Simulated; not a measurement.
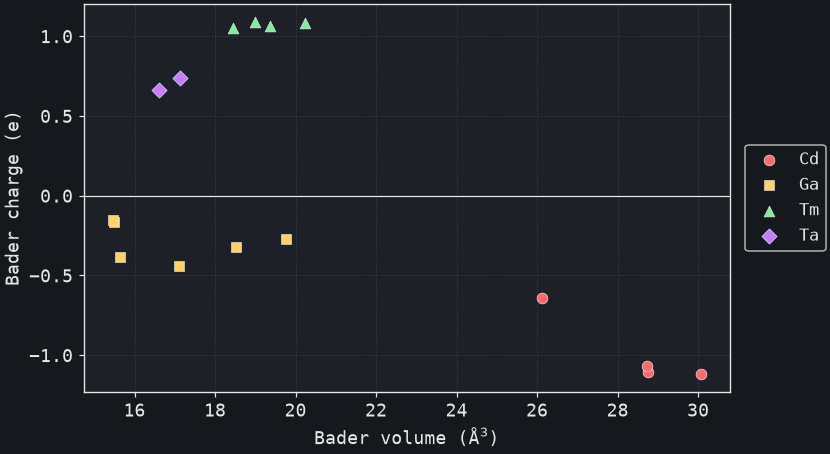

Bader charges of the atoms (positive: electrons lost), against the volumes of their basins.

System: Tm₂TaCd₂Ga₃ (interface cell), 16 atoms in the cell.

Computed with an electronic-structure code: DFT with PBE, PAW plane waves, no spin polarisation, 5×5×1 k mesh, Fermi-Dirac smearing of 0.03 eV.

> Which way does charge flow, and how much?

The Bader charges are Tm +1.07 e, Ta from +0.66 to +0.74 e, Ga from −0.44 to −0.16 e and Cd from −1.12 to −0.64 e. Summed over the cell, Tm gives up most (4.3 e) and Cd takes most (3.9 e).

> Are all Cd atoms alike?

The charges of the Cd atoms differ by up to 0.48 e, so they sit on unlike sites.

The open f shell carries no moment in this run, so this isn't likely the ground state. The atoms aren't at rest in this cell (largest force 5.0 eV/Å), so the relaxed material can differ. Spin-orbit coupling is left out, which matters for Ta and Tm.

Time and hardware: the run behind this (16 atoms in its input) needed 9.7 min (wall time) on one thread (processor not recorded). The program was a development build.
